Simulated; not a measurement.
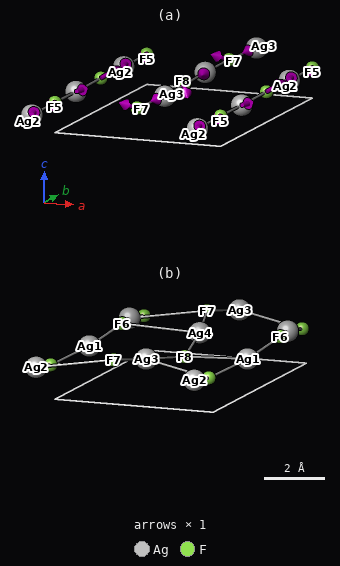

The structure of a free-standing layer of AgF (a generated structure, set up in P1) (coarse preliminary run) before (top) and after (bottom) a relaxation, at one scale. The purple arrows give the displacements (the part carried along by the change of the cell is left out), at their true length.

The picture is a ball-and-stick view of the cell of the calculation, outlined in the plane, without the vacuum, seen slightly off an axis.

Method: DFT PBE, scalar-relativistic, plane waves, PAW.

Input file:
```yaml
crystal:
  lattice:
    - [5.9700894098, 0.0696563389, 0.0]
    - [0.0924304972, 8.1549655608, 0.0]
    - [0.0, 0.0, 23.8]
  atoms:
    - { symbol: Ag, position: [-0.0104725082, 0.248856265, 0.292019121] }
    - { symbol: Ag, position: [-0.0016114457, 0.7515562175, 0.2928435799] }
    - { symbol: Ag, position: [0.5207372391, 0.2565024056, 0.2951536543] }
    - { symbol: Ag, position: [0.4915030225, 0.749259061, 0.294717922] }
    - { symbol: F, position: [-0.0042870727, 0.0067020245, 0.2932902841] }
    - { symbol: F, position: [0.0031789864, 0.4941529842, 0.2945513227] }
    - { symbol: F, position: [0.498751204, -0.0050504071, 0.2961400059] }
    - { symbol: F, position: [0.5022005747, 0.4980214494, 0.2942252871] }
  periodic: [true, true, false]
basis:
  ecutwfc: 420
kpoints:
  mp_grid: { grid: [2, 2, 1] }
hamiltonian:
  xc: pbe
scf:
  occupations: { method: gaussian, width: 0.1 }
  lower_state_search: "off"
output:
  forces: true
  stress: true
  eigenvalues: true
relax:
  adjacent_minimum: "off"
  f_tol: 0.025
  max_steps: 60
  cell: { stress_2d_tol: 0.08 }
```

Launched with:
```bash
dft run input.yaml --threads 1 --pin off --max-ram 2048MiB --backend cpu --events-out ev --progress --plain --runs-dir out
```

### Summarise the run.

The run was cut off at its time limit before the relaxation converged, so the last structure is only a point on the way. F6 moves most relative to the cell and the layer's centre: 0.93 Å at 71° to the normal (+c side). By element the largest moves are F 0.93 Å, Ag 0.80 Å. In the plane the drawn cell goes a 5.970 → 5.701 Å (−4.5 %), b 8.155 → 8.290 Å (+1.7 %). Some distances before and after: Ag4–F6 3.620 → 2.641 Å, Ag2–F7 3.625 → 2.650 Å, Ag1–F8 3.511 → 2.591 Å, Ag3–F5 3.454 → 2.595 Å. Among the angles between lasting bonds that change: Ag1–F5–Ag2 178.7° → 150.4°, Ag3–F8–Ag4 178.3° → 150.6°, Ag3–F7–Ag4 177.2° → 149.7°. After 12 geometry steps the energy has fallen by 90.8 meV per atom. Largest force component: 1.7 eV/Å at the start, 0.084 eV/Å at the end. The run took 8.6 min on 1 thread of Arm Neoverse N1, on a shared host, peak memory 1 GiB.
